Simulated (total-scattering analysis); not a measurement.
# S(Q) of liquid Ni

450 atoms of liquid Ni at 2140 K were simulated by classical molecular dynamics, EAM Ni-Al-H potential (Angelo, Moody and Baskes, Modell. Simul. Mater. Sci. Eng. 3, 289 (1995)). The density is 7.48 g/cm³. All curves are averages over 8.0 ps. How it was made: 450 atoms placed at random at 7.86 g/cm³, melted at 2330 K for 8 ps, cooled at 100 K/ps.

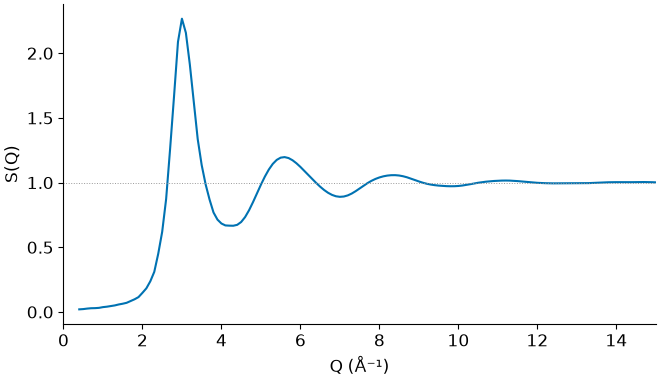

S(Q) has its highest peak at Q = 3.00 Å⁻¹, where it reaches about 2.3. With a single element every pair has the same weight, so X-rays and neutrons give the same S(Q). The nearest neighbours lie 2.47 Å apart, so the product of peak position and distance is 7.4. For close-packed liquid metals it lies between 7.3 and 7.8. Another peak follows at 5.6 Å⁻¹.

Cost of the run (LAMMPS, dynamics of 12518 steps in all, Ni, 450 atoms): 8.6 s of wall time on 1 thread of Intel Xeon Platinum 8488C (Sapphire Rapids), shared host.
